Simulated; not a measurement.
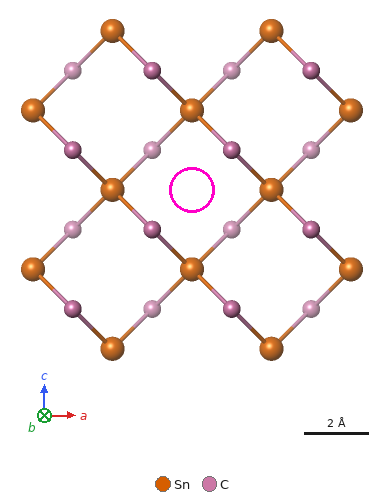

Perfect SnC. Style: ball-and-stick. Shown: the atoms within 6.0 Å of one point, in a slice 4.2 Å thick across the line of sight, along the b axis.

Level of theory: DFT, PBEsol, PAW, plane waves. Settings: plane-wave cutoff 420 eV; k-point mesh 1 × 1 × 1; mesh shifted by (0.25, 0.25, 0.25); no spin polarisation. Fermi-Dirac smearing of 0.01 eV. A uniform background neutralises the charged cell. The axes drawn are those of the host's conventional cell.

An extra beryllium atom is put between the host's atoms (an interstitial) at the ringed place, in charge state +2. The supercell has 64 sites, and the atoms are relaxed at the host's cell.

How do the neighbours respond?

The Be atom starts at a place that has, in the undisturbed host, about 4 C at 2.18 Å, 6 Sn at 2.51 to 2.52 Å around it and ends with 4 C at 2.00 to 2.07 Å. Of the host's atoms, a carbon atom moves furthest from its site, by 0.16 Å. The Be atom itself moves about 0.05 Å from where it was put, the exact value depending on how a shift of the host is counted.

The relaxed defect, seen from the same direction:

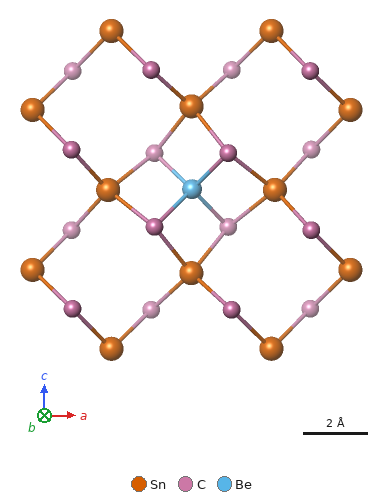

Limits of the set-up: the cell is charged, on a uniform background, and energies carry no finite-size correction.

The PBEsol relaxation behind this (65 atoms in its input) took 4 s of wall time on one NVIDIA GB200 GPU, with 8 threads of Arm Neoverse V2. Launch command: `dft run in.yaml --threads 8 --pin off --max-ram 118750MiB --runs-dir r --events-out ev --progress --plain --backend cuda --devices 0, --max-vram 170GiB`. The machine was shared, so the time is rough. The program was a development build.
